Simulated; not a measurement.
**Run report: RbCaCl3, single-point calculation**

- system: RbCaCl3 (5 atoms in the cell)
- method: DFT, PBE, plane waves, PAW (unnamed code)

The structure was made by swapping elements on the sites of another compound; it need not be a known phase. The run did not end well.

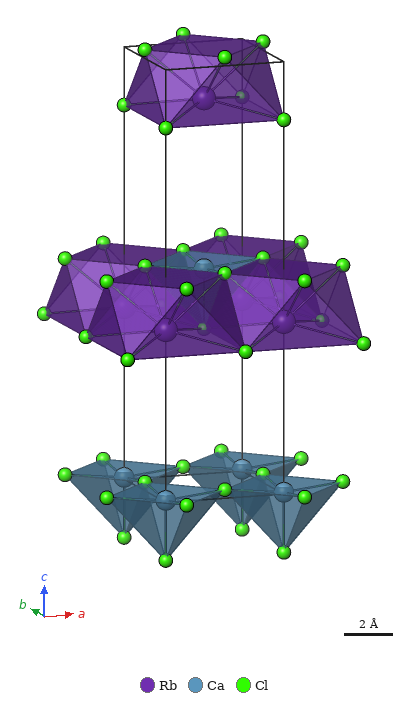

Fig. 1: The structure as given in the input (polyhedral view of the cell 2 times as large as that of the calculation, set on its symmetry axes, seen slightly off an axis; polyhedra are completed across the faces of the cell).

## Input
```yaml
crystal:
  lattice:
    - [-2.6628300036, 2.6628300036, 9.376124817]
    - [2.6628300036, -2.6628300036, 9.376124817]
    - [2.6628300036, 2.6628300036, -9.376124817]
  atoms:
    - { symbol: Rb, position: [0.3984779891, 0.3984779891, 0.0] }
    - { symbol: Ca, position: [0.0043348057, 0.0043348057, 0.0] }
    - { symbol: Cl, position: [0.865497547, 0.865497547, 0.0] }
    - { symbol: Cl, position: [0.5197948292, 0.0197948292, 0.5] }
    - { symbol: Cl, position: [0.0197948292, 0.5197948292, 0.5] }
basis:
  xc_grid: 4
kpoints:
  mp_grid: { grid: [6, 6, 6] }
hamiltonian:
  xc: pbe
  pseudopotentials: { kind: paw, source: jth }
scf:
  occupations: { method: gaussian, width: 0.02 }
output:
  forces: true
  eigenvalues: true
  stress: true
```

Hardware: 1 thread of Arm Neoverse N1, 60 GiB of memory available, shared host.

Command:
```bash
dft run input.yaml --threads 1 --pin off --max-ram 2560MiB --backend cpu --events-out ev --progress --plain --runs-dir out
```

## The program's output
```
Warning: [file] the checks of this Rb dataset prove no rule for summing its radial tables, as where they were carried onto another mesh than they were made on, and Gregory's rule is taken, under which a leading mesh point left out moves its sums only by what lay on the interval it spanned. That does not make them correct, and they differ from Quantum ESPRESSO's on this file; a re-export a fraction of a mesh step off can move them. hamiltonian.pseudopotentials.radial_quadrature: simpson_from_first_knot sums it by `pw.x`'s rule; on a PAW file no value gives `pw.x`'s numbers. What more to know: hamiltonian.pseudopotentials.radial_quadrature, in the input reference
Warning: [file] the checks of this Ca dataset prove no rule for summing its radial tables, as where they were carried onto another mesh than they were made on, and Gregory's rule is taken, under which a leading mesh point left out moves its sums only by what lay on the interval it spanned. That does not make them correct, and they differ from Quantum ESPRESSO's on this file; a re-export a fraction of a mesh step off can move them. hamiltonian.pseudopotentials.radial_quadrature: simpson_from_first_knot sums it by `pw.x`'s rule; on a PAW file no value gives `pw.x`'s numbers. What more to know: hamiltonian.pseudopotentials.radial_quadrature, in the input reference
Warning: [file] the checks of this Cl dataset prove no rule for summing its radial tables, as where they were carried onto another mesh than they were made on, and Gregory's rule is taken, under which a leading mesh point left out moves its sums only by what lay on the interval it spanned. That does not make them correct, and they differ from Quantum ESPRESSO's on this file; a re-export a fraction of a mesh step off can move them. hamiltonian.pseudopotentials.radial_quadrature: simpson_from_first_knot sums it by `pw.x`'s rule; on a PAW file no value gives `pw.x`'s numbers. What more to know: hamiltonian.pseudopotentials.radial_quadrature, in the input reference
basis.fft_grid_basis auto: the FFT boxes are laid along the combinations [[1, 0, 1], [0, 1, 1], [0, 0, 1]] of the cell's own vectors, 5.326, 5.326 and 10.104 Å long. The dense box has 54×54×108 points. Along the cell's own vectors, as sized, it would have 108×108×108, 4.00 times as many. Of the 8 symmetry operations that the crystal satisfies within crystal.symmetry.tolerance (time reversal apart; of a slab, those that keep its plane) the dense box along the cell's own vectors carries 8, and the one as laid loses 6 of those. basis.fft_grid_basis: typed keeps the cell's own vectors: state it where this run's energies or levels are differenced outside the engine with another run's, or held beside a run that keeps those vectors.
Engine: dft, aarch64-unknown-linux-gnu
Pseudopotentials: kind: paw
Pseudopotential: Rb, paw, valence charge 9, recommended cutoff 660 eV (normal), Rb.paw
Pseudopotential: Ca, paw, valence charge 10, recommended cutoff 870 eV (normal), Ca.paw
Pseudopotential: Cl, paw, valence charge 7, recommended cutoff 930 eV (normal), Cl.paw
Functional definition: PBE
  parameter kappa = 0.804
  parameter beta = 0.06672455060314922
  exchange = pbe_x(kappa = kappa, mu = beta*pi^2/3)
  correlation = pbe_c(beta = beta)
Crystal: 5 atoms, lattice volume = 265.932 Å³
Basis set: ecut = 930 eV, 17107 PW (Γ), FFT grids on a1+a3, a2+a3, a3, exchange–correlation on 216×216×432 points (64 copies of the dense FFT grid, shifted against one another)
Bands: 25, of which v1, the nominal top of the filled ones, is band 20 counted from 1 (19 counted from 0)
Symmetry: 8 space group operations
Space group: I4mm (ITA 107), of the structure as read, at distance tolerance 6.4e-5 Å
k-points: 30 of 216 (time reversal used)
Non-local potential: Rb, projectors of the file, l = 0: 2, l = 1: 2, l = 2: 1
Non-local potential: Ca, projectors of the file, l = 0: 2, l = 1: 2, l = 2: 2
Non-local potential: Cl, projectors of the file, l = 0: 2, l = 1: 2
PAW form: soft (Blöchl's): semilocal exchange-correlation on the pseudo side does not see the compensation charge
PAW one-centre angular grid: Rb, 110 points (default); XC on 96 Gauss nodes
PAW one-centre angular grid: Ca, 590 points (default); XC on 64 Gauss nodes
PAW one-centre angular grid: Cl, 110 points (default); XC on 64 Gauss nodes
Initial density: superposition of atomic densities (chi_scale 0.1, normalization cell, long waves kept (reshape's long-wave potential 0.19 eV rms))
Initial wavefunctions: pseudopotential atomic-orbital guess
Functional: x = pbe(κ = 0.804, μ = 0.2195149727645171), c = pbe(β = 0.06672455060314922)
SCF iter   1: F=—  HF=-8335.049049 eV  |F-HF|=—  |Δ(HF+E_count)|=         —  Δρ=6.54e-2  dr2=1.95e1  ethr=3.10e-3  ⟨swp⟩=13.3  Hψ=6215  notcnv=0
preconditioner: auto → Resta (q_TF=auto, 1.990 Å⁻¹)  ε∞=3.1  [insulator: Δε(μ)=1.521 eV  Ē_g=8.634 eV  σ=0.020 eV  W_gap=1.00  n_scr=32 (ndim 8)  ℏωp=12.5 eV  f_vac=0.350  D(μ)=0.00/eV (n_scr^D=0)  ε∞_Penn≈3.1]
SCF iter   2: F=—  HF=-8330.000290 eV  |F-HF|=—  |Δ(HF+E_count)|=    5.05e0  Δρ=2.66e-2  dr2=1.07e0  ethr=3.10e-3  ⟨swp⟩=6.4  Hψ=2516  notcnv=0  defer=30
SCF iter   3: F=—  HF=-8329.683128 eV  |F-HF|=—  |Δ(HF+E_count)|=   3.17e-1  Δρ=1.27e-2  dr2=3.33e-1  ethr=2.68e-3  ⟨swp⟩=4.1  Hψ=1466  notcnv=0
automatic band count: iteration 3 solves 24 bands in place of 25: the levels show a gap, and the empty bands left out lie too high to hold charge; the band table lists the bands solved (type scf.n_extra_bands for more)
SCF iter   4: F=—  HF=-8329.572706 eV  |F-HF|=—  |Δ(HF+E_count)|=   1.10e-1  Δρ=1.53e-3  dr2=2.45e-2  ethr=8.32e-4  ⟨swp⟩=5.5  Hψ=1667  notcnv=0  defer=3
SCF iter   5: F=—  HF=-8329.573071 eV  |F-HF|=—  |Δ(HF+E_count)|=   3.66e-4  Δρ=8.50e-4  dr2=3.36e-3  ethr=6.12e-5  ⟨swp⟩=5.6  Hψ=1654  notcnv=0  defer=3
SCF iter   6: F=—  HF=-8329.574971 eV  |F-HF|=—  |Δ(HF+E_count)|=   1.90e-3  Δρ=2.54e-4  dr2=3.19e-4  ethr=8.40e-6  ⟨swp⟩=4.1  Hψ=1337  notcnv=0
SCF iter   7: F=—  HF=-8329.575238 eV  |F-HF|=—  |Δ(HF+E_count)|=   2.68e-4  Δρ=1.23e-4  dr2=6.39e-5  ethr=7.97e-7  ⟨swp⟩=2.8  Hψ=1416  notcnv=0
SCF iter   8: F=—  HF=-8329.575296 eV  |F-HF|=—  |Δ(HF+E_count)|=   5.73e-5  Δρ=3.75e-5  dr2=5.06e-6  ethr=1.60e-7  ⟨swp⟩=2.0  Hψ=1273  notcnv=0
SCF iter   9: F=—  HF=-8329.575295 eV  |F-HF|=—  |Δ(HF+E_count)|=   6.61e-7  Δρ=1.15e-5  dr2=5.55e-7  ethr=1.27e-8  ⟨swp⟩=2.1  Hψ=1308  notcnv=0
SCF iter  10: F=—  HF=-8329.575295 eV  |F-HF|=—  |Δ(HF+E_count)|=   3.07e-7  Δρ=6.68e-6  dr2=1.29e-7  ethr=2.50e-10  ⟨swp⟩=13.2  Hψ=5792  notcnv=0
```

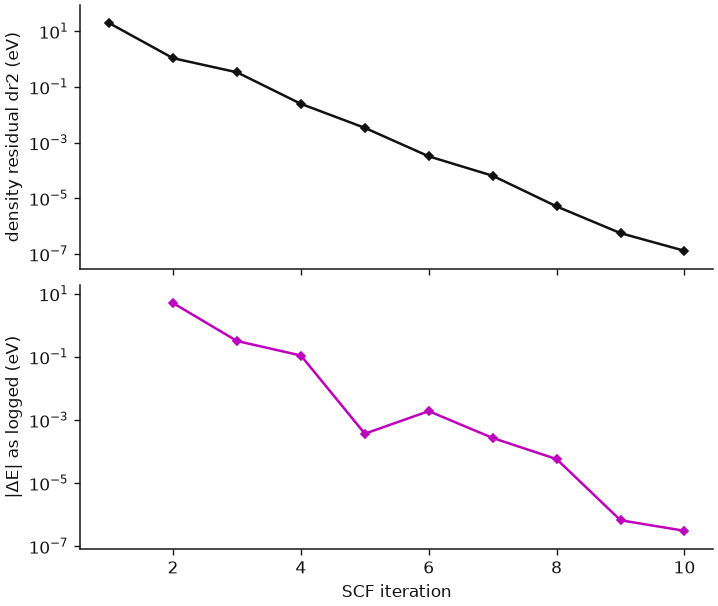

Fig. 2: Convergence of the self-consistent field: density residual dr2 and size of the energy change against the SCF iteration. The run ended after 10 iterations.

## What the run reported

| quantity | value |
| --- | --- |
| outcome | stopped at the time limit |
| space group (tolerance 0.01 Å) | I4mm (107) |
| wall time | 2.6 min |
| peak memory | 1.5 GiB |

## Diagnosis

Settings chosen away from the usual ones: hamiltonian.pseudopotentials set to {"kind": "paw", "source": "jth"}; basis.xc_grid set to 4; basis.ecutwfc removed. The run was cut off by its time limit, so the output is incomplete.
